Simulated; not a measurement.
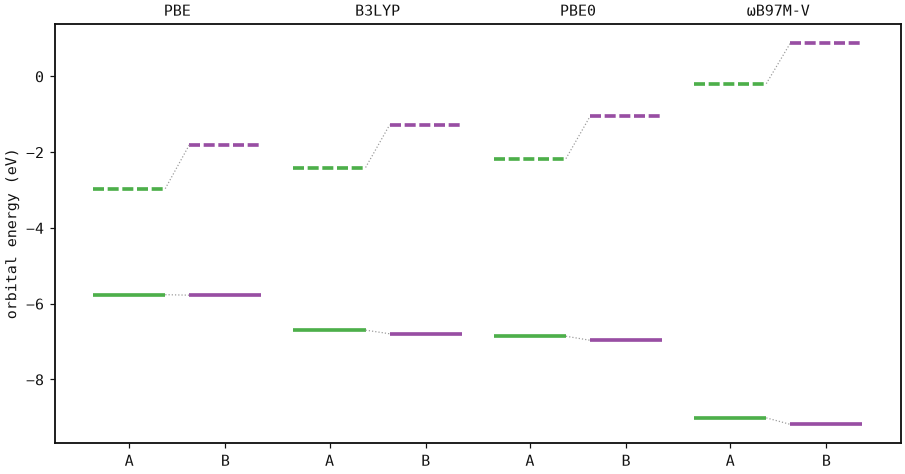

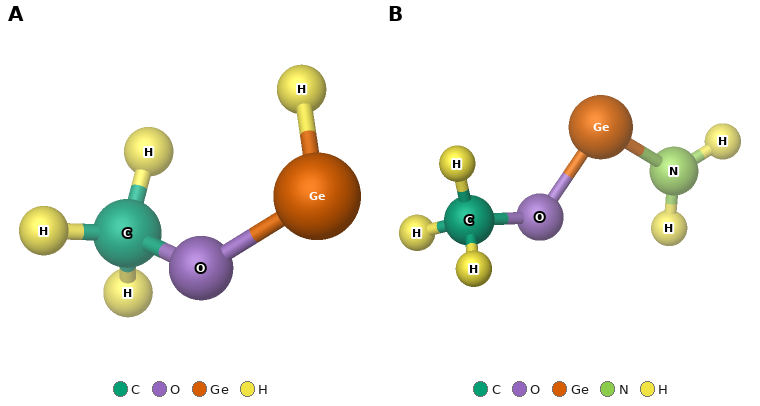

One change: A, CH₄GeO (SMILES C[O][GeH]), becomes B, CH₅GeNO (SMILES C[O][Ge][NH2]). H on Ge is replaced by NH₂. HOMO (solid) and LUMO (dashed) computed in def2-TZVPP at PBE0-D4/def2-TZVP geometries, both minima by their frequencies, gas phase. Empty levels above zero depend strongly on the basis.

What does the change do to HOMO and LUMO?

Answer. PBE: the HOMO hardly moves, the LUMO rises by 1.16 eV, and the separation goes from 2.80 to 3.97 eV. B3LYP: the HOMO falls by 0.10 eV, the LUMO rises by 1.13 eV, and the separation goes from 4.29 to 5.52 eV. PBE0: the HOMO falls by 0.11 eV, the LUMO rises by 1.11 eV, and the separation goes from 4.69 to 5.91 eV. ωB97M-V: the HOMO falls by 0.17 eV, the LUMO rises by 1.07 eV, and the separation goes from 8.82 to 10.06 eV.

Do the functionals agree on the effect?

Answer. They agree on the direction for both levels; the HOMO shift lies between −0.17 and −0.01 eV and the LUMO shift between 1.07 and 1.16 eV, while the separations themselves differ by up to 6.1 eV between functionals.

Caveats: one conformer of each flexible molecule.
